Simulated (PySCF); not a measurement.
Run report: Si₃H₈O₂, geometry relaxation

- system: Si₃H₈O₂
- method: PBE0-D3(BJ)/def2-SVP geometry optimisation, gas phase (PySCF 2.14.0)

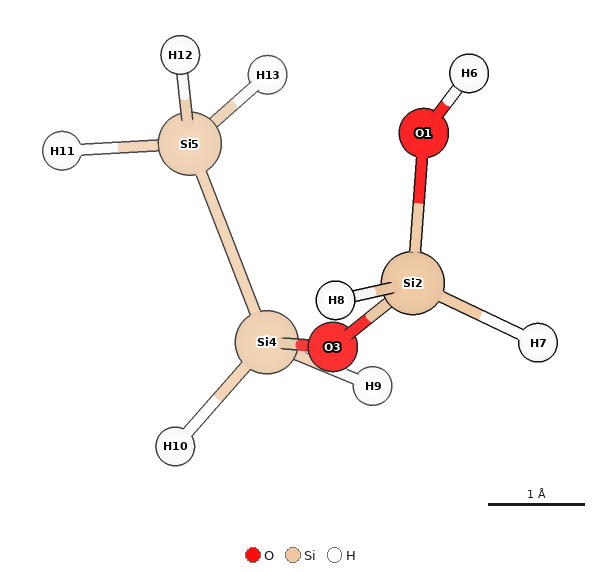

Fig. 1: The structure as given in the input (ball-and-stick view, seen at an oblique angle; atoms are numbered from 1 in the order of the input). Bond lengths as drawn: H–O 0.99 Å, H–Si 1.45 to 1.49 Å, O–Si 1.59 to 1.68 Å and Si–Si 2.27 Å.

Key numbers

| quantity | value |
| --- | --- |
| outcome | converged |
| total energy | −1022.928026 hartree |
| dipole moment | 2.05 D |
| point group | C1 |
| hardware | 1 CPU thread, shared host |
| wall time | 90 s |
| peak memory | 0.51 GiB |

Input file
```
{"job": {"xc": "PBE0", "basis": "def2-SVP", "d3": "d3bj", "grid": 1, "shake": 0.01, "kind": "geom"}, "charge": 0, "multiplicity": 1}
O     -1.449830     1.361870     0.579600
Si    -2.067530     0.048510    -0.146080
O     -0.819390    -0.914510    -0.387630
Si     0.785830    -1.344160    -0.136140
Si     2.095690     0.506910     0.006550
H     -2.044460     2.113420     0.818560
H     -2.985860    -0.641230     0.737450
H     -2.573890     0.368700    -1.472030
H      0.726800    -2.176140     1.097440
H      0.983560    -2.233010    -1.271760
H      3.298890     0.353580    -0.797170
H      1.493950     1.775040    -0.411600
H      2.562070     0.764140     1.372490
```

The first line tells a small driver script what to run in PySCF; the rest is the geometry in Å.

Command:
```bash
OMP_NUM_THREADS=1 python <driver script> task.json out
```

Output
```
step   0  E = -1022.91047384  max force = 0.046230
step   1  E = -1022.92478802  max force = 0.004184
step   2  E = -1022.92514037  max force = 0.001883
step   3  E = -1022.92562616  max force = 0.004018
step   4  E = -1022.92632371  max force = 0.006512
step   5  E = -1022.92664128  max force = 0.006552
step   6  E = -1022.92714949  max force = 0.001693
step   7  E = -1022.92730296  max force = 0.001297
step   8  E = -1022.92739161  max force = 0.001609
step   9  E = -1022.92756717  max force = 0.002027
step  10  E = -1022.92770894  max force = 0.001994
step  11  E = -1022.92772769  max force = 0.002399
step  12  E = -1022.92791304  max force = 0.001311
step  13  E = -1022.92797991  max force = 0.000797
step  14  E = -1022.92802032  max force = 0.000421
step  15  E = -1022.92802591  max force = 0.000428
optimisation converged
```

Trajectory as extended XYZ (Å, eV, eV/Å), 16 frames, from step=0 to step=15
```
13
Properties=species:S:1:pos:R:3:forces:R:3 step=0 energy=-27834.81177
O    -1.4498    1.3619    0.5796   -0.4551   2.3773   1.0418
Si   -2.0675    0.0485   -0.1461   -0.2789  -0.0934  -0.2804
O    -0.8194   -0.9145   -0.3876    1.5844  -0.9081  -0.1981
Si    0.7858   -1.3442   -0.1361   -2.0835  -0.5129   0.1906
Si    2.0957    0.5069    0.0066    0.4078   0.6746   0.2358
H    -2.0445    2.1134    0.8186    0.8600  -1.0056  -0.3084
H    -2.9859   -0.6412    0.7375   -0.8444  -0.2898   0.3799
H    -2.5739    0.3687   -1.4720   -0.6547   0.2094  -0.5450
H     0.7268   -2.1761    1.0974    0.4569  -0.0339   0.2053
H     0.9836   -2.2330   -1.2718    0.6978  -0.3947  -0.5503
H     3.2989    0.3536   -0.7972    0.7025  -0.2306  -0.5005
H     1.4939    1.7750   -0.4116   -0.5076   0.3011  -0.3140
H     2.5621    0.7641    1.3725    0.1148  -0.0934   0.6432
13
Properties=species:S:1:pos:R:3:forces:R:3 step=1 energy=-27835.20128
O    -1.4514    1.4168    0.6349    0.1119  -0.2152  -0.0898
Si   -2.0888    0.0859   -0.1355    0.1047   0.0962   0.1655
O    -0.8328   -0.9365   -0.4087   -0.0674  -0.0044  -0.0231
Si    0.7502   -1.3911   -0.1604   -0.1282   0.0522  -0.0252
Si    2.1271    0.5025   -0.0194    0.0941   0.0744   0.0457
H    -2.0264    2.1251    0.9286   -0.0875   0.0480   0.0089
H    -3.0962   -0.5912    0.7332   -0.0086  -0.0058  -0.0159
H    -2.7142    0.4626   -1.4348    0.0233  -0.0231  -0.0244
H     0.8605   -2.1771    1.1073   -0.0159  -0.0587  -0.0210
H     1.1563   -2.2599   -1.3050   -0.0065  -0.0209   0.0157
H     3.3677    0.3081   -0.8344    0.0140  -0.0118  -0.0065
H     1.4087    1.7105   -0.5144   -0.0184   0.0404  -0.0493
H     2.5458    0.7290    1.3981   -0.0157   0.0287   0.0193
13
Properties=species:S:1:pos:R:3:forces:R:3 step=2 energy=-27835.21086
O    -1.4072    1.3834    0.6528    0.0162  -0.0268   0.0060
Si   -2.0807    0.0830   -0.1311    0.0507   0.0426   0.0494
O    -0.8409   -0.9492   -0.4213   -0.0620  -0.0968  -0.0651
Si    0.7406   -1.3945   -0.1648   -0.0106   0.0631   0.0374
Si    2.1085    0.5175   -0.0237    0.0247   0.0365   0.0231
H    -1.9703    2.1010    0.9533   -0.0102   0.0009  -0.0050
H    -3.1022   -0.5890    0.7249   -0.0057   0.0097  -0.0054
H    -2.6909    0.4828   -1.4311   -0.0083   0.0023   0.0010
H     0.8356   -2.1828    1.1036    0.0169  -0.0318  -0.0159
H     1.1596   -2.2719   -1.2979   -0.0051   0.0007  -0.0034
H     3.3649    0.3155   -0.8141    0.0058  -0.0094   0.0105
H     1.3918    1.7132   -0.5590    0.0100  -0.0106  -0.0291
H     2.4979    0.7758    1.3979   -0.0224   0.0195  -0.0035
13
Properties=species:S:1:pos:R:3:forces:R:3 step=3 energy=-27835.22408
O    -1.3176    1.3017    0.7058   -0.0507   0.1942   0.1182
Si   -2.0579    0.0765   -0.1297   -0.0542  -0.0006  -0.0700
O    -0.8572   -0.9845   -0.4609   -0.0829  -0.2066  -0.1334
Si    0.7240   -1.4020   -0.1717    0.1713   0.0783   0.1212
Si    2.0608    0.5487   -0.0389   -0.0682  -0.0518  -0.0089
H    -1.8512    2.0337    1.0300    0.0692  -0.0369  -0.0139
H    -3.1143   -0.5800    0.6945    0.0000   0.0030   0.0041
H    -2.6428    0.5527   -1.4163   -0.0214   0.0207   0.0249
H     0.7954   -2.1847    1.1032    0.0483   0.0128  -0.0057
H     1.1848   -2.2966   -1.2748   -0.0220   0.0322  -0.0374
H     3.3616    0.3240   -0.7488    0.0021  -0.0067   0.0313
H     1.3603    1.6993   -0.6885    0.0313  -0.0429  -0.0095
H     2.3607    0.8960    1.3856   -0.0228   0.0044  -0.0210
13
Properties=species:S:1:pos:R:3:forces:R:3 step=4 energy=-27835.24306
O    -1.1782    1.1630    0.7927   -0.0888   0.3264   0.2053
Si   -2.0147    0.0687   -0.1278   -0.1801  -0.0175  -0.1768
O    -0.8848   -1.0423   -0.5331   -0.1096  -0.2651  -0.1841
Si    0.6974   -1.4100   -0.1814    0.3349   0.0904   0.1755
Si    1.9745    0.5943   -0.0687   -0.1270  -0.1602  -0.0273
H    -1.6554    1.9143    1.1617    0.1309  -0.0662  -0.0200
H    -3.1251   -0.5599    0.6449    0.0145  -0.0027   0.0175
H    -2.5564    0.6758   -1.3780   -0.0219   0.0403   0.0456
H     0.7396   -2.1737    1.1073    0.0667   0.0598   0.0102
H     1.2244   -2.3247   -1.2374   -0.0422   0.0571  -0.0730
H     3.3481    0.3378   -0.6129    0.0015   0.0031   0.0462
H     1.3332    1.6510   -0.9139    0.0331  -0.0540   0.0120
H     2.1040    1.0906    1.3363   -0.0119  -0.0113  -0.0311
13
Properties=species:S:1:pos:R:3:forces:R:3 step=5 energy=-27835.25171
O    -1.0602    1.0372    0.8560   -0.1308   0.2697   0.1627
Si   -1.9756    0.0601   -0.1257   -0.2282  -0.0100  -0.1907
O    -0.9128   -1.0933   -0.6026   -0.0739  -0.1902  -0.1227
Si    0.6737   -1.4096   -0.1920    0.3369   0.0680   0.1354
Si    1.8925    0.6291   -0.0945   -0.0850  -0.1996  -0.0121
H    -1.4743    1.8029    1.2686    0.1244  -0.0592  -0.0189
H    -3.1226   -0.5384    0.6158    0.0219  -0.0084   0.0233
H    -2.4831    0.7815   -1.3282   -0.0086   0.0423   0.0441
H     0.7013   -2.1502    1.1104    0.0518   0.0734   0.0164
H     1.2520   -2.3306   -1.2151   -0.0454   0.0567  -0.0762
H     3.3230    0.3589   -0.4566   -0.0010   0.0146   0.0309
H     1.3415    1.5842   -1.1089    0.0104  -0.0366   0.0342
H     1.8513    1.2529    1.2624    0.0277  -0.0207  -0.0264
13
Properties=species:S:1:pos:R:3:forces:R:3 step=6 energy=-27835.26553
O    -1.1385    1.1085    0.8283   -0.0465   0.0728   0.0448
Si   -2.0048    0.0590   -0.1286   -0.0582   0.0156  -0.0535
O    -0.9035   -1.0758   -0.5760    0.0074  -0.0640   0.0010
Si    0.6922   -1.4016   -0.1887    0.0871   0.0332   0.0264
Si    1.9402    0.6036   -0.0803   -0.0654  -0.0746  -0.0296
H    -1.5768    1.8685    1.2219    0.0537  -0.0216  -0.0145
H    -3.1243   -0.5652    0.6338    0.0135  -0.0143   0.0069
H    -2.5434    0.7341   -1.3436    0.0004   0.0105   0.0102
H     0.7490   -2.1483    1.1081    0.0204   0.0325   0.0077
H     1.2365   -2.3062   -1.2446   -0.0212   0.0334  -0.0379
H     3.3532    0.3288   -0.5006   -0.0032  -0.0066   0.0275
H     1.3637    1.5995   -1.0369    0.0192  -0.0158   0.0118
H     1.9633    1.1800    1.2968   -0.0073  -0.0009  -0.0008
13
Properties=species:S:1:pos:R:3:forces:R:3 step=7 energy=-27835.26971
O    -1.1310    1.1183    0.8073   -0.0191  -0.0416  -0.0160
Si   -2.0082    0.0525   -0.1250    0.0185   0.0147  -0.0027
O    -0.9089   -1.0858   -0.5788    0.0261   0.0172   0.0667
Si    0.6946   -1.3980   -0.1979   -0.0298  -0.0123  -0.0386
Si    1.9313    0.6001   -0.0714   -0.0214   0.0090  -0.0130
H    -1.5538    1.8866    1.1986    0.0055   0.0175  -0.0034
H    -3.1084   -0.5732    0.6636    0.0066  -0.0061   0.0015
H    -2.5707    0.7190   -1.3334    0.0009  -0.0045  -0.0030
H     0.7708   -2.1470    1.0956    0.0028  -0.0030   0.0018
H     1.2335   -2.2824   -1.2733   -0.0037   0.0115  -0.0108
H     3.3521    0.3236   -0.4617    0.0051  -0.0116   0.0145
H     1.3741    1.5942   -1.0391    0.0174   0.0050  -0.0038
H     1.9313    1.1769    1.3051   -0.0090   0.0043   0.0067
13
Properties=species:S:1:pos:R:3:forces:R:3 step=8 energy=-27835.27212
O    -1.1207    1.1326    0.7776   -0.0063  -0.0646  -0.0227
Si   -2.0118    0.0457   -0.1170    0.0460   0.0069   0.0062
O    -0.9150   -1.0944   -0.5759    0.0208   0.0500   0.0827
Si    0.6950   -1.3966   -0.2120   -0.0681  -0.0323  -0.0530
Si    1.9227    0.5994   -0.0596    0.0051   0.0463   0.0043
H    -1.5297    1.9123    1.1599   -0.0125   0.0222  -0.0056
H    -3.0879   -0.5767    0.7064    0.0002   0.0005   0.0006
H    -2.6044    0.6907   -1.3224   -0.0024  -0.0086  -0.0065
H     0.7884   -2.1573    1.0736    0.0011  -0.0218  -0.0068
H     1.2296   -2.2588   -1.3072    0.0043  -0.0006   0.0021
H     3.3501    0.3189   -0.4221    0.0072  -0.0118   0.0069
H     1.3890    1.6008   -1.0319    0.0143   0.0095  -0.0119
H     1.9010    1.1684    1.3202   -0.0096   0.0044   0.0037
13
Properties=species:S:1:pos:R:3:forces:R:3 step=9 energy=-27835.27690
O    -1.1035    1.1848    0.6829    0.0258  -0.0828  -0.0141
Si   -2.0230    0.0300   -0.0878    0.0714  -0.0059  -0.0020
O    -0.9306   -1.1118   -0.5561    0.0090   0.0907   0.0941
Si    0.6954   -1.3945   -0.2542   -0.1042  -0.0513  -0.0564
Si    1.9084    0.5956   -0.0222    0.0440   0.0882   0.0352
H    -1.4861    1.9951    1.0254   -0.0445   0.0241  -0.0095
H    -3.0230   -0.5737    0.8386   -0.0096   0.0123   0.0007
H    -2.7074    0.5952   -1.2842   -0.0099  -0.0121  -0.0081
H     0.8390   -2.2028    0.9973    0.0013  -0.0488  -0.0256
H     1.2125   -2.1904   -1.4064    0.0150  -0.0194   0.0175
H     3.3477    0.2980   -0.3216    0.0066  -0.0097  -0.0049
H     1.4396    1.6293   -0.9922    0.0071   0.0086  -0.0239
H     1.8375    1.1300    1.3700   -0.0121   0.0061  -0.0031
13
Properties=species:S:1:pos:R:3:forces:R:3 step=10 energy=-27835.28076
O    -1.1070    1.2543    0.5629    0.0584  -0.0544   0.0033
Si   -2.0369    0.0169   -0.0463    0.0584  -0.0172  -0.0180
O    -0.9447   -1.1220   -0.5208    0.0009   0.1025   0.0773
Si    0.6958   -1.3889   -0.3053   -0.0963  -0.0482  -0.0382
Si    1.9073    0.5866    0.0249    0.0633   0.0765   0.0555
H    -1.4792    2.0934    0.8413   -0.0611   0.0107  -0.0115
H    -2.9346   -0.5511    0.9994   -0.0152   0.0129  -0.0012
H    -2.8340    0.4696   -1.2207   -0.0137  -0.0146  -0.0035
H     0.9000   -2.2681    0.8890    0.0036  -0.0528  -0.0372
H     1.1827   -2.1001   -1.5241    0.0195  -0.0274   0.0188
H     3.3523    0.2545   -0.2076    0.0029  -0.0026  -0.0091
H     1.5214    1.6635   -0.9332   -0.0038   0.0028  -0.0274
H     1.7836    1.0763    1.4303   -0.0169   0.0118  -0.0087
13
Properties=species:S:1:pos:R:3:forces:R:3 step=11 energy=-27835.28127
O    -1.1666    1.3645    0.3656    0.1234  -0.0063   0.0185
Si   -2.0568    0.0050    0.0246    0.0053  -0.0276  -0.0223
O    -0.9516   -1.1160   -0.4559   -0.0264   0.0872   0.0382
Si    0.7000   -1.3668   -0.3826   -0.0494  -0.0369  -0.0067
Si    1.9357    0.5638    0.1014    0.0733   0.0045   0.0614
H    -1.5672    2.2209    0.5285   -0.0631  -0.0157  -0.0063
H    -2.7737   -0.4871    1.2353   -0.0127   0.0040  -0.0001
H    -3.0246    0.2546   -1.0803   -0.0063  -0.0023  -0.0025
H     0.9892   -2.3663    0.6940    0.0069  -0.0311  -0.0396
H     1.1267   -1.9374   -1.6949    0.0149  -0.0194   0.0063
H     3.3744    0.1546   -0.0364   -0.0058   0.0201  -0.0068
H     1.6891    1.7038   -0.8281   -0.0321  -0.0023  -0.0253
H     1.7320    0.9913    1.5184   -0.0279   0.0259  -0.0147
13
Properties=species:S:1:pos:R:3:forces:R:3 step=12 energy=-27835.28631
O    -1.1208    1.3211    0.4475    0.0674   0.0422   0.0190
Si   -2.0417    0.0122    0.0025   -0.0299  -0.0405  -0.0262
O    -0.9503   -1.1214   -0.4768   -0.0079   0.0437   0.0301
Si    0.6972   -1.3848   -0.3561    0.0044  -0.0125  -0.0005
Si    1.9150    0.5761    0.0748    0.0310  -0.0062   0.0329
H    -1.5137    2.1741    0.6458   -0.0331  -0.0090  -0.0071
H    -2.8349   -0.5032    1.1547   -0.0069  -0.0017  -0.0020
H    -2.9475    0.3435   -1.1336   -0.0008   0.0041   0.0015
H     0.9564   -2.3553    0.7540    0.0010  -0.0194  -0.0195
H     1.1513   -2.0060   -1.6361   -0.0001  -0.0037  -0.0011
H     3.3621    0.2038   -0.0736   -0.0033   0.0109  -0.0009
H     1.6217    1.6764   -0.8906   -0.0153  -0.0152  -0.0139
H     1.7117    1.0483    1.4770   -0.0065   0.0072  -0.0122
13
Properties=species:S:1:pos:R:3:forces:R:3 step=13 energy=-27835.28813
O    -1.1172    1.3287    0.4557    0.0300   0.0366   0.0164
Si   -2.0369    0.0194    0.0063   -0.0410  -0.0307  -0.0246
O    -0.9465   -1.1152   -0.4692   -0.0003   0.0138   0.0240
Si    0.6988   -1.3918   -0.3546    0.0270  -0.0033   0.0043
Si    1.9174    0.5715    0.0765    0.0101  -0.0175   0.0088
H    -1.5233    2.1778    0.6460   -0.0111  -0.0039  -0.0049
H    -2.8376   -0.4947    1.1542    0.0006  -0.0014  -0.0018
H    -2.9382    0.3511   -1.1335    0.0010   0.0098   0.0020
H     0.9550   -2.3759    0.7440   -0.0028  -0.0058  -0.0071
H     1.1486   -2.0097   -1.6380   -0.0057   0.0083  -0.0068
H     3.3667    0.2076   -0.0669   -0.0010   0.0076   0.0038
H     1.6167    1.6581   -0.9026   -0.0081  -0.0143  -0.0077
H     1.7031    1.0580    1.4717    0.0013   0.0010  -0.0064
13
Properties=species:S:1:pos:R:3:forces:R:3 step=14 energy=-27835.28923
O    -1.1247    1.3468    0.4635   -0.0111   0.0102   0.0094
Si   -2.0359    0.0296    0.0143   -0.0190  -0.0062  -0.0138
O    -0.9412   -1.1030   -0.4532    0.0094  -0.0080   0.0216
Si    0.7019   -1.3978   -0.3544    0.0162  -0.0003  -0.0027
Si    1.9292    0.5597    0.0802   -0.0074  -0.0184  -0.0095
H    -1.5499    2.1906    0.6365    0.0111   0.0022  -0.0031
H    -2.8396   -0.4843    1.1603    0.0035  -0.0026  -0.0021
H    -2.9350    0.3553   -1.1292    0.0030   0.0091   0.0010
H     0.9563   -2.4042    0.7239   -0.0047   0.0055   0.0037
H     1.1374   -2.0018   -1.6496   -0.0049   0.0133  -0.0085
H     3.3799    0.2002   -0.0534    0.0006   0.0014   0.0047
H     1.6259    1.6302   -0.9161   -0.0011  -0.0046  -0.0011
H     1.7022    1.0636    1.4666    0.0043  -0.0015   0.0005
13
Properties=species:S:1:pos:R:3:forces:R:3 step=15 energy=-27835.28938
O    -1.1297    1.3539    0.4719   -0.0199  -0.0067   0.0068
Si   -2.0371    0.0348    0.0184    0.0015   0.0079  -0.0083
O    -0.9399   -1.0970   -0.4446    0.0063  -0.0109   0.0220
Si    0.7020   -1.3999   -0.3541    0.0010  -0.0003  -0.0113
Si    1.9357    0.5525    0.0796   -0.0067  -0.0093  -0.0066
H    -1.5590    2.1974    0.6359    0.0133   0.0042  -0.0038
H    -2.8445   -0.4812    1.1606    0.0019  -0.0024  -0.0022
H    -2.9316    0.3617   -1.1284    0.0017   0.0062   0.0003
H     0.9559   -2.4141    0.7167   -0.0028   0.0047   0.0035
H     1.1289   -1.9958   -1.6561   -0.0017   0.0078  -0.0044
H     3.3863    0.1916   -0.0484    0.0010  -0.0008   0.0016
H     1.6340    1.6163   -0.9243    0.0010   0.0006   0.0011
H     1.7054    1.0646    1.4624    0.0034  -0.0011   0.0014
```

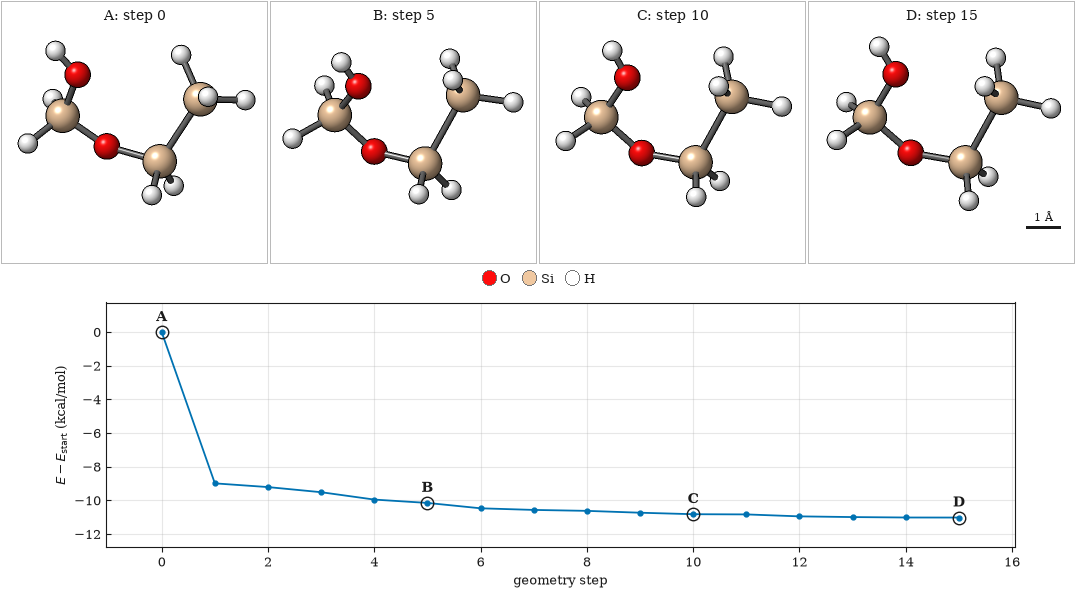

Fig. 2: Frames of the relaxation (ball-and-stick view, seen at a tilt) above the curves, on which the letters mark them (steps are counted from 0).

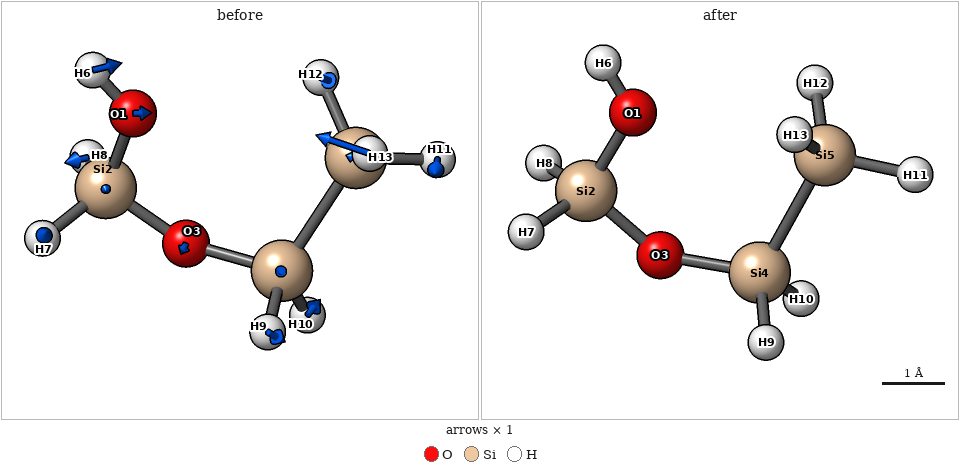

Fig. 3: Before (left) and after (right) the relaxation, at one scale (ball-and-stick view, seen at a tilt). The blue arrows give the displacements, at true length. Over 15 geometry steps the energy falls by 11.0 kcal/mol. Largest force component: 2.4 eV/Å at the start, 0.022 eV/Å at the end. H13 moves most after the best rigid fit: 0.94 Å. Largest moves by element: H 0.94 Å, O 0.34 Å, Si 0.21 Å. Among the contacts that change: Si4–Si5 2.272 → 2.350 Å, Si2–O3 1.595 → 1.643 Å, Si5–H11 1.455 → 1.500 Å, Si2–H7 1.449 → 1.491 Å. Among the angles that change: Si2–O3–Si4 151.5° → 139.9°, O3–Si4–H10 99.7° → 107.8°, Si5–Si4–H10 117.9° → 110.0°. (Atoms are counted from 1 in the order of the input.)

Hardware used: one thread of Arm Neoverse V1. The machine was shared with other jobs.
